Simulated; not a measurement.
# The crystal structure of AlN

AlN in the tetragonal space group P4/nmm, a = 3.579 Å and c = 3.505 Å. This is the relaxed structure, by LDA.

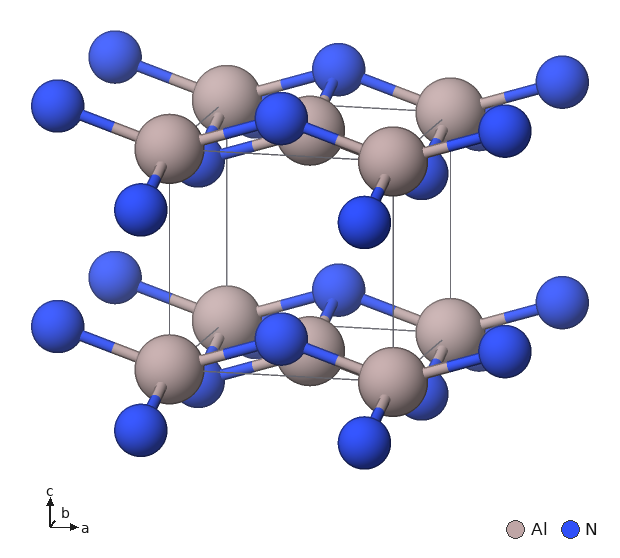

The frame is the conventional cell. Atoms beyond the cell are drawn where they complete the neighbours of those inside.

Around each Al lie four N, 1.88 Å away. Each N is bound to four Al. The bonds drawn link the atoms into layers; none run from one layer to the next.

With 2 formula units in a cell of 44.9 Å³ the density is 3.03 g/cm³. This arrangement was built for the calculation; it isn't taken from a measured crystal.

Measured cost: 1.4 s on 4 threads of Arm Neoverse V1, shared host (cell relaxation, LDA, AlN, 4 atoms, k-mesh 6×6×6, cutoff 420 eV).
